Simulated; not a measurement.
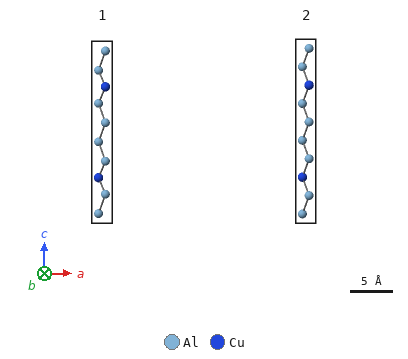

Two geometries of solid Al$_{4}$Cu (a generated structure, set up in P6_3/mmc) (coarse preliminary run), drawn at one scale. One is the start of a relaxation, the other its converged end. A ball-and-stick model of the cell of the calculation, seen along the b axis.

Level of theory: DFT PBE, scalar-relativistic, plane waves, PAW. Settings: plane-wave cutoff 420 eV; k-point mesh 6 × 6 × 1; occupations gaussian; smearing width 0.1 eV; no spin polarisation; cell and atoms relaxed; force threshold 0.04 eV/Å; at most 70 steps.

Which geometry has the lower energy?

Structure 1 is the relaxed one. After 2 accepted moves (3 points after the start) the energy has fallen by 0.532 eV per cell of the calculation. Largest force component: 1.1 eV/Å at the start, 0.023 eV/Å at the end. The pressure goes from 3.28 to 0.17 GPa. At 1 point the geometry stayed and the basis and grid were re-selected for the new cell (energy shift of 3.6 meV per cell of the calculation at most each time). The largest moves relative to the cell, 0.20 Å, are those of Al atoms. Cu stays in place. Cell: a = b 2.797 → 2.865 Å (+2.4 %), c 22.215 → 21.949 Å (−1.2 %). Volume +3.7 %. Some distances before and after: Al–Cu 2.746 → 2.591 Å, Al–Al 2.746 → 2.867 Å, Al–Al 2.746 → 2.836 Å, Cu–Cu 2.797 → 2.865 Å. The space group stays P6_3/mmc (No. 194).

Limits of the set-up: the k-point mesh may be coarse for a cell with partly filled bands.

Timing: the PBE cell relaxation behind this (10 atoms in its input) took 26 s of wall time on one thread of Intel Xeon at 2.7 GHz, with a peak memory of 0.43 GiB. Command: `dft run input.yaml --threads 1 --pin off --max-ram 2560MiB --backend cpu --events-out ev --progress --plain --runs-dir out`. The host was shared, and the program was a development build.
